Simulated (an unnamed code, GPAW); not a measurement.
# Ru chain with two Si atoms in line: current against bias, fitted and tested on a withheld row

System: Ru chain with two Si atoms in line, 16 Ru and 2 Si in the cell. Cell as run: a = 9.000, b = 9.000, c = 40.346 Å, angles 90.0, 90.0, 90.0°, 18 atoms.

Method: unnamed-code plane waves; relaxation of the junction with the lead ends held; PAW set soft_1; GPAW LCAO, PAW setups; Landauer transmission from Green's functions with principal layers (ASE), zero bias (GPAW 26.7.0). Settings shared by all rows: DZP basis, PBE, grid spacing 0.2 Å, smearing width 0.1 eV, energies (-2, 2, 0.025) eV, broadening 0.0001 eV, 1×1×2 SCF mesh, 10 k-points along the leads, period 11.25 Å, temperature 300 K. The run had no spin polarisation, so a magnetic state, which chains and small molecules with open shells often have, wasn't tested. The currents use the zero-bias T(E) throughout, which holds only while the bias is small against the distance to the nearest feature.

Current through one cell, from the zero-bias transmission. not self-consistent under bias; the bias window is split evenly.

Computed values, one withheld:

```tsv
bias (V)	current (μA)
0.1	13.9
0.2	28.0
0.5	?
1	147.0
1.5	217.9
2	260.4
```

Choose a law, fit it, and give the withheld current (bias = 0.5 V).

**Law.** With a transmission fixed at zero bias and a window split evenly, the current is odd in the bias: the first term is the conductance and the next ones follow the change of the transmission across the window. In symbols, I = c1 V + c3 V³ + c5 V⁵, with current in μA.

**Fit.** Least squares on 5 rows gives c1 = 142.076, c3 = 7.1623 and c5 = -2.5336.

```tsv
bias (V)	computed	fit	computed − fit
0.1	13.9	14.21	-0.31
0.2	28.0	28.47	-0.47
1	147.0	146.70	0.30
1.5	217.9	218.05	-0.15
2	260.4	260.38	0.02
```

In this fit the linear term is a conductance of 1.83 G₀ (G₀ = 77.48 μS).

**Prediction.** At bias = 0.5 V the law predicts 71.85 μA. The computed value is 70.6 μA, 1.25 below the prediction (1.7 % of it). The row lies between fitted rows, so this is an interpolation. The miss is 4.3 times the rms residual of the fit, 0.29.

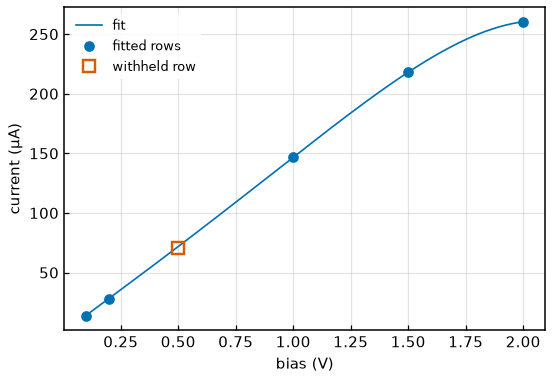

The rows, the fitted law and the withheld row.

Measured cost: 6.9 min on 1 thread of Arm Neoverse V1, shared host (GPAW, transmission, PBE, LCAO, SiRu8, 18 atoms, k-mesh 1×1×2, basis dzp, transverse mesh 1×1).

[Logs are printed without paths, hosts, clocks, repeated set-up lines and the standing remarks that a program may print on its own settings, such as how far it seeks lower states.]

[Hosts, paths, dates, database ids (printed as entryN), source tags and the programs' standing remarks are cut or masked in the printed files.]
